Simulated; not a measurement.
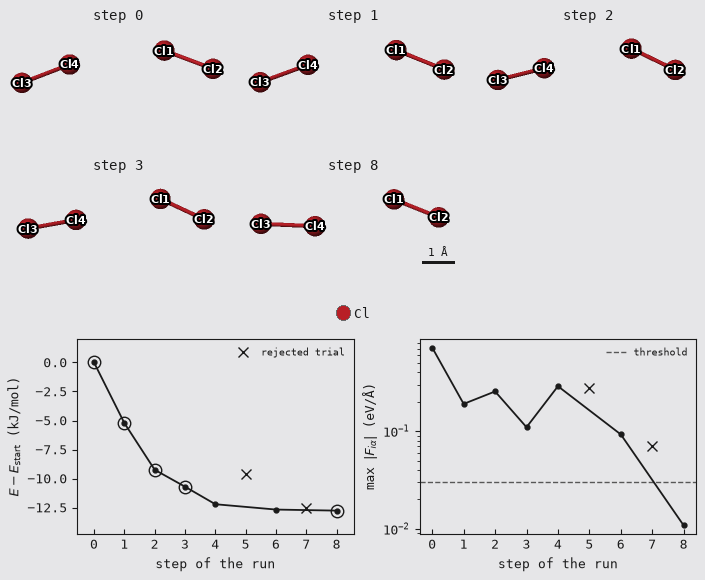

Frames of a relaxation of Cl4 (coarse preliminary run), marked on the history of the run. The picture is a ball-and-stick view, seen from a free direction.

The calculation used RKS PBE-D4/def2-SVP.

Input file:
```yaml
crystal:
  periodic: [false, false, false]
  atoms:
    - {symbol: Cl, position_ang: [-0.030400, 0.401100, -1.635800]}
    - {symbol: Cl, position_ang: [0.030400, -0.401100, -3.483900]}
    - {symbol: Cl, position_ang: [-0.241400, -0.135500, 3.528900]}
    - {symbol: Cl, position_ang: [0.241400, 0.135500, 1.590800]}
basis:
  gaussian: {orbitals: def2-SVP}
hamiltonian: {xc: pbe, dispersion: d4}
relax: {f_tol: 0.03, max_steps: 250}
```

Run as
```bash
dft run in.yaml --threads 4 --pin off --events-out ev --progress --plain --max-ram 9574MiB
```

Describe the path.

Answer. The energy falls by 12.8 kJ/mol in 6 accepted moves (8 points after the start). The largest force component goes from 0.72 to 0.011 eV/Å. The line search rejected the trial steps at points 5, 7 of the run, counted from 0. Cl4 moves most after the best rigid fit: 0.51 Å. Among the contacts that change: Cl1–Cl4 3.249 → 2.756 Å, Cl3–Cl4 2.016 → 2.085 Å, Cl1–Cl2 2.016 → 2.072 Å. The run took 4 s on 4 threads of Arm Neoverse V2 (shared host). From step 0 to 1: Cl4 moves most (0.15 Å), energy −5.22 kJ/mol. From step 1 to 2: Cl4 moves most (0.19 Å), energy −4.03 kJ/mol. From step 2 to 3: Cl4 moves most (0.07 Å), energy −1.46 kJ/mol. From step 3 to 8: Cl4 moves most (0.23 Å), energy −2.06 kJ/mol.

Limits of the set-up: the start holds two separate molecules, 3.2 Å apart at their closest, whose relative position is a soft coordinate.
